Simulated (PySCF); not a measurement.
# C6H13NOSi (SMILES [SiH3]O/C=C/N1CCCC1): what the fields show

```xyz
22

Si    3.9380    0.4455    0.7170
O     2.9890    0.9954   -0.5392
C     1.6487    0.8055   -0.7132
C     0.8239    0.2633    0.2062
N    -0.5309    0.0891    0.0704
C    -1.3104   -0.7516    0.9562
C    -2.5341   -1.1158    0.1175
C    -2.6760    0.0744   -0.8281
C    -1.2265    0.4228   -1.1456
H     5.3305    0.8368    0.3738
H     3.5349    1.0686    2.0165
H     3.8225   -1.0402    0.8545
H     1.2999    1.1602   -1.6854
H     1.2271   -0.0681    1.1699
H    -1.6035   -0.2104    1.8786
H    -0.7458   -1.6465    1.2718
H    -2.3292   -2.0302   -0.4630
H    -3.4302   -1.3028    0.7267
H    -3.1588    0.9185   -0.3091
H    -3.2693   -0.1484   -1.7264
H    -1.0892    1.4888   -1.4036
H    -0.8427   -0.1654   -2.0081
```

Geometry: PBE0-D3(BJ)/def2-SVP.

Computed with PBE0/pcSseg-1, SCF density, gas phase, non-relativistic in PySCF.

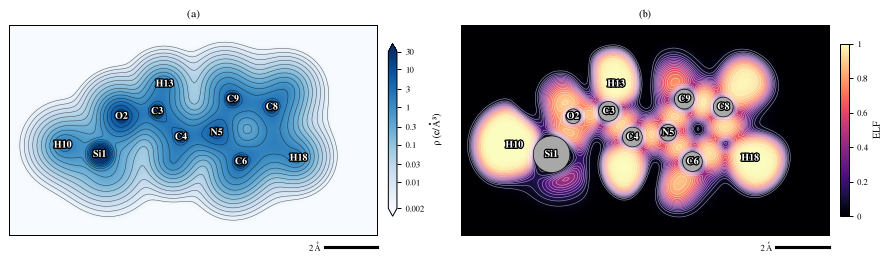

Figure 1. (a) electron density; (b) ELF on the plane of atoms Si1, O2 and C3. Grey discs cover the atomic cores in the ELF map.

Question: Read the bonding off the picture.

Answer: The plane passes through Si, O, C, N and H nuclei. C–C (1.35 Å): the density is about 2.2 e/Å³ at the midpoint; the ELF peaks at about 0.95 between the atoms (a covalent bond). C–O (1.36 Å): ρ at the midpoint is about 2.2 e/Å³, with its minimum of 1.9 e/Å³ about 0.5 Å from C; the ELF peaks at about 0.90 between the atoms, as expected for a shared but strongly polarised pair. C–N (1.37 Å): the density is about 2.2 e/Å³ at the midpoint; the ELF peaks at about 0.95 between the atoms, as expected for localised, covalent bonding. Si–O (1.67 Å): ρ at the midpoint is about 1.1 e/Å³; the ELF peaks at about 0.85 between the atoms, as expected for a shared but strongly polarised pair. C–H (1.09 Å): ρ is about 2 e/Å³ halfway; the ELF climbs to about 1 towards the hydrogen, as it does in any bond to H: a covalent bond by its length. The ELF also peaks beside O2, away from the bonds: lone-pair regions.

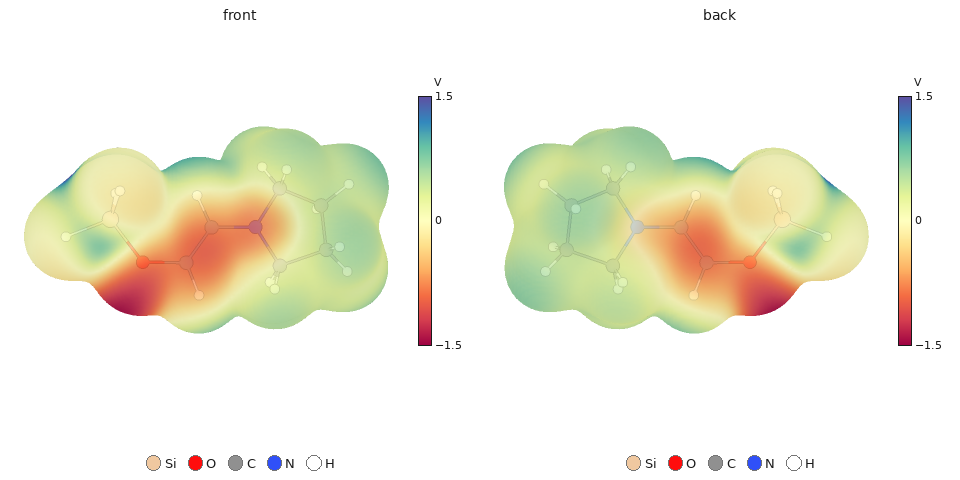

Figure 2. The molecular electrostatic potential painted on the density surface at 0.002 e/bohr³, seen from the front and from behind; the colour scale runs from red (negative) to blue (positive).

Question: Describe the electrostatic potential map.

Answer: The most negative region (about −1.4 V, or −32 kcal/mol for a unit charge) lies over O2, the most positive (about +1.4 V, or +32 kcal/mol for a unit charge) over Si1. O2 is a likely acceptor of a hydrogen bond.

Question: How polar is the molecule by this calculation?

Answer: Its dipole moment is 2.46 D.

The PBE0/pcSseg-1 NMR shielding run behind this (22 atoms in its input) took 53 s on one thread of Arm Neoverse V2, with a peak memory of 1.1 GiB. The host was shared with other jobs.
